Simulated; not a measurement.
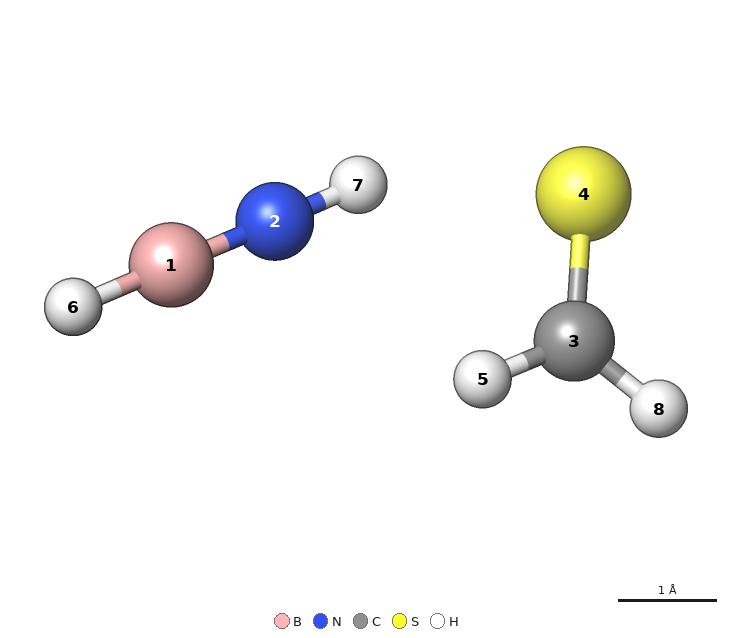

Atoms carry their numbers in the input. The computed structure is the end point of a PBE-D4/def2-SVP optimisation. No frequency run is at hand to confirm it as a minimum.

Estimate the angles N2–B1–H6, B1–N2–H7, S4–C3–H5, S4–C3–H8, H5–C3–H8.

```csv
angle,degrees
N2–B1–H6,179.6
B1–N2–H7,179.2
S4–C3–H5,121.5
S4–C3–H8,122.1
H5–C3–H8,116.4
```

Timing: the run behind this (8 atoms in its input) took 78 s on 2 threads of Arm Neoverse V1. The host was shared, and the program was a development build.
